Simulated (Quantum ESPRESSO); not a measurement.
# How the atoms of ScAlN₂ vibrate

ScAlN₂ (space group P4/mmm, No. 123); a = 3.011 Å and c = 4.277 Å. Drawn is one of the zone-centre modes. The arrows give direction and relative size of each atom's displacement. Modes computed with LDA in Quantum ESPRESSO (a plane-wave cutoff of 680 eV and 12 × 12 × 8 k-points), at the computed lattice constants.

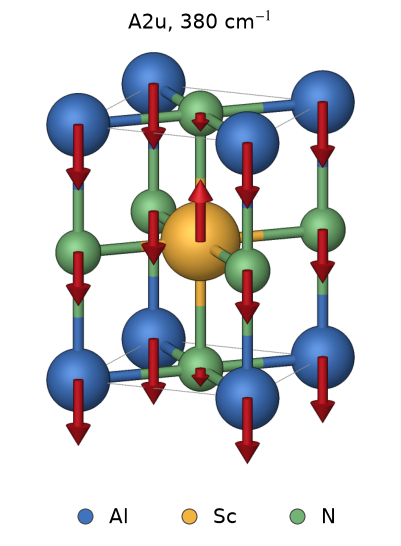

The A2u mode at 380 cm⁻¹: Sc has 52 % of the kinetic energy. It absorbs infrared light. The electric field that a polar vibration sets up near the zone centre splits off a longitudinal mode at a higher frequency, which isn't drawn here.

This is a hypothetical crystal: its structure was drawn up for calculations, not measured.

Measured cost of this study's runs, whether or not they are used above (LDA, ScAlN2, 4 atoms, k-mesh 12×12×8, cutoff 50 Ry), on shared hosts:

| program | run | hardware | wall time |
| --- | --- | --- | --- |
| Quantum ESPRESSO's pw.x | SCF | 4 MPI ranks of Intel Xeon at 2.70GHz | 22 s |
| Quantum ESPRESSO's ph.x | phonons by linear response | 4 MPI ranks of Intel Xeon at 2.70GHz | 8.1 min |
| Quantum ESPRESSO's dynmat.x | zone-centre modes, IR and Raman | 1 thread of Intel Xeon at 2.70GHz | 0.73 s |

Each time is that of one step. Some steps read the files of earlier runs, which need not all be listed here.

[This study's Quantum ESPRESSO runs used version 7.5.]
